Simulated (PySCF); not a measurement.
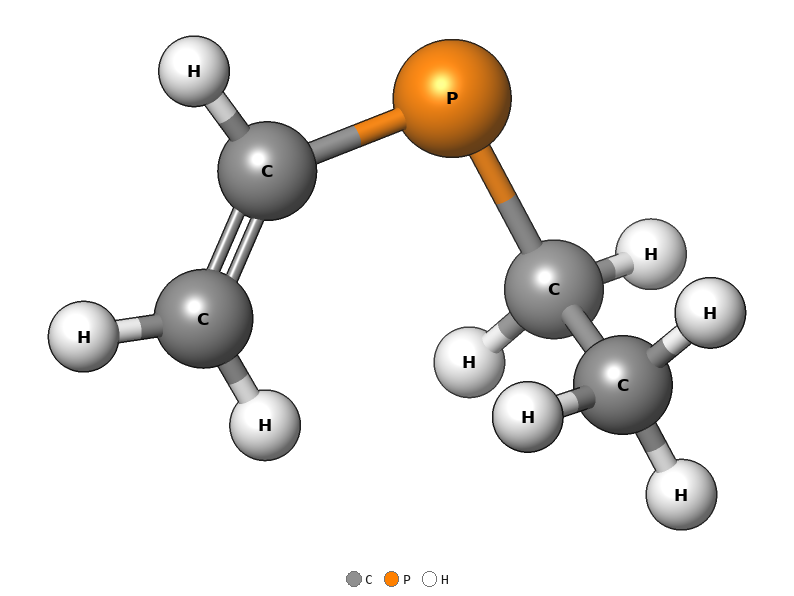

The species has charge −1 and is a spin singlet. The geometry was computed by an optimisation with GFN2-xTB. No frequency run is at hand to confirm it as a minimum. Method: CAM-B3LYP/def2-SVPD, gas phase (PySCF 2.14.0).

> Give the mean static polarisability at this level.

98.9 bohr³.

> Give the HOMO energy (Kohn–Sham orbital) at this level.

−0.34 eV.

The geometry is semi-empirical. Around P such bond lengths and angles can be off by a tenth of an ångström or more and by several degrees, and values that hang on the shape move with them.

Cost: the TDDFT CAM-B3LYP/def2-SVPD run behind this (13 atoms in its input) took 19 s (wall time) on one thread of Arm Neoverse V1, with a peak memory of 0.73 GiB. The host was shared, so the time is rough.
